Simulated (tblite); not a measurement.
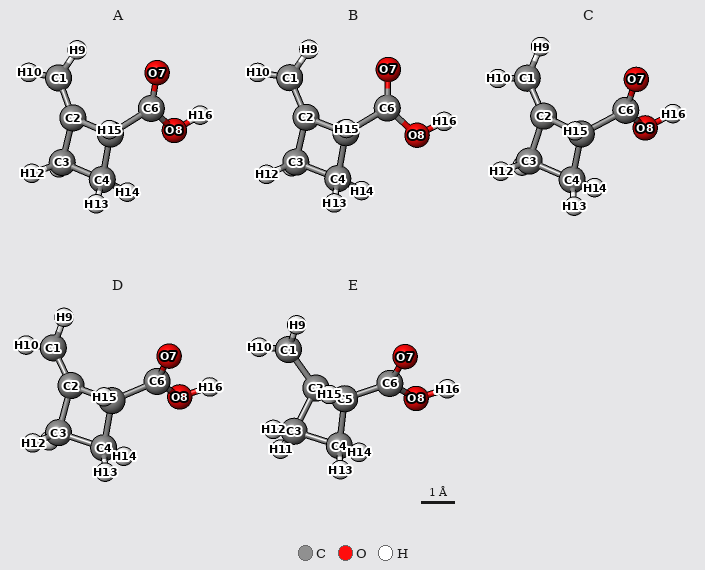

5 geometries from one relaxation of C6H8O2 (charge +1, multiplicity 2), in shuffled order. The picture is a ball-and-stick view, seen face on.

Level of theory: GFN2-xTB geometry optimisation, gas phase (tblite 0.8.0). 

> Order the frames from highest to lowest energy.

E, D, C, A, B. They are steps 0, 17, 41, 78, 135, at +3.240 eV, +0.370 eV, +0.261 eV, +0.041 eV relative to the last. O7 moves most after the best rigid fit: 1.33 Å. By element the largest moves are O 1.33 Å, H 0.77 Å, C 0.72 Å. Among the contacts that change: C1–C2 1.476 → 1.338 Å, C6–O8 1.402 → 1.300 Å, C6–O7 1.284 → 1.190 Å, C5–C6 1.475 → 1.565 Å. Among the angles between lasting bonds that change: C1–C2–C3 114.4° → 136.1°, C1–C2–C5 112.7° → 132.3°, C6–C5–H15 115.9° → 103.5°. Among other motions, torsion angles change about C5–C6 by about 60°. Over 135 geometry steps the energy falls by 3.240 eV. The run took 0.62 s on 1 thread of Arm Neoverse V2 (shared host).
